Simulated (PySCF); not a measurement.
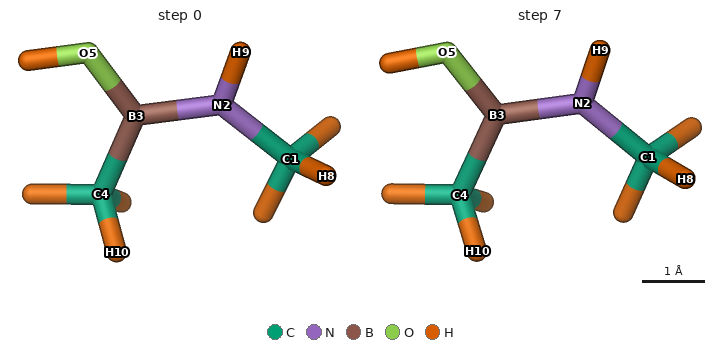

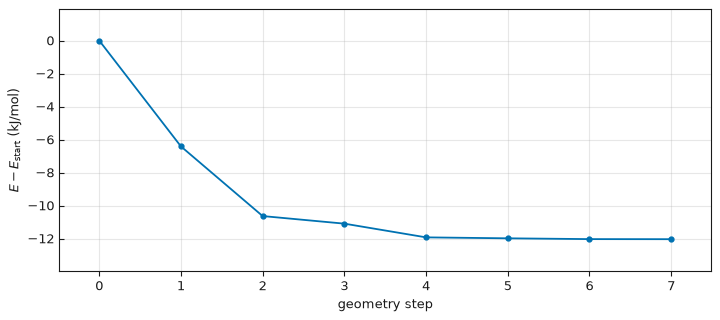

First and last geometry of a relaxation of C2H8BNO, with the history of the run. A stick model, seen at a tilt.

The start comes from GFN2-xTB. Its atoms were then displaced at random by about 0.01 Å.

All numbers below come from PBE0-D3(BJ)/def2-SVP geometry optimisation, gas phase in PySCF. 

Read the history and describe the run.

Answer. It converged. After 7 geometry steps the energy has fallen by 12.0 kJ/mol. The atom that moves furthest after the best rigid fit is an H atom (0.052 Å). Largest moves by element: H 0.052 Å, C 0.042 Å, N 0.026 Å, B 0.024 Å, O 0.023 Å. Among the contacts that change: C–N 1.470 → 1.434 Å, B–C 1.556 → 1.587 Å, C–H 1.078 → 1.105 Å, H–O 0.985 → 0.959 Å. Among the angles between lasting bonds that change: H–C–H 111.2° → 107.0°, N–C–H 106.7° → 110.1°, B–C–H 114.1° → 111.3°.

Time and hardware: the PBE0-D3(BJ)/def2-SVP geometry optimisation behind this (13 atoms in its input) took 33 s of wall time on one thread of Arm Neoverse V1, with a peak memory of 0.45 GiB. The host was shared with other jobs, which can slow a run.
